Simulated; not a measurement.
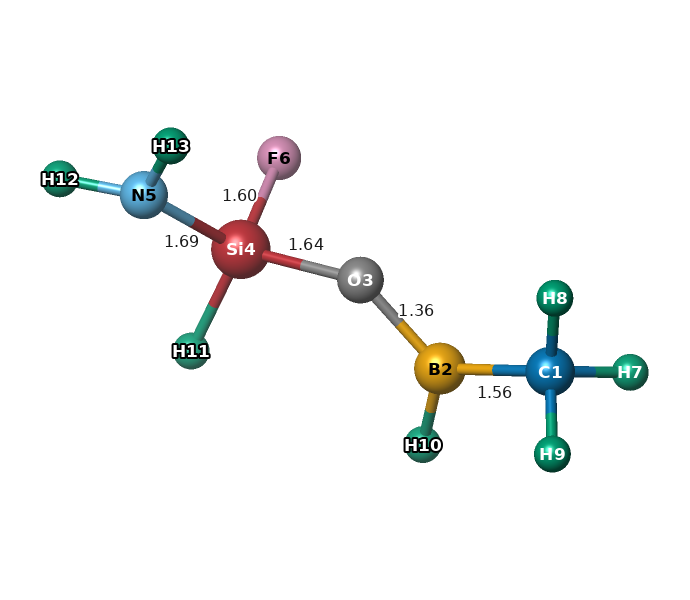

The numbers beside the sticks are distances in Å. Sticks don't show bond order. The computed structure is the end point of a PBE0-D4/def2-TZVP optimisation. No frequency run is at hand to confirm it as a minimum.

**Which of the marked bonds are single, double, triple or aromatic?**

C1–B2 single; B2–O3 single; O3–Si4 single; Si4–N5 single; Si4–F6 single.

**Give the structure as SMILES.**

CBO[Si@@H](N)F

Run time: the PBE0-D4/def2-TZVP relaxation behind this (13 atoms in its input) took 32 s on one NVIDIA H100 GPU, with 2 threads of AMD EPYC 7R13. The host and GPU were shared with other jobs. The program was a development build.
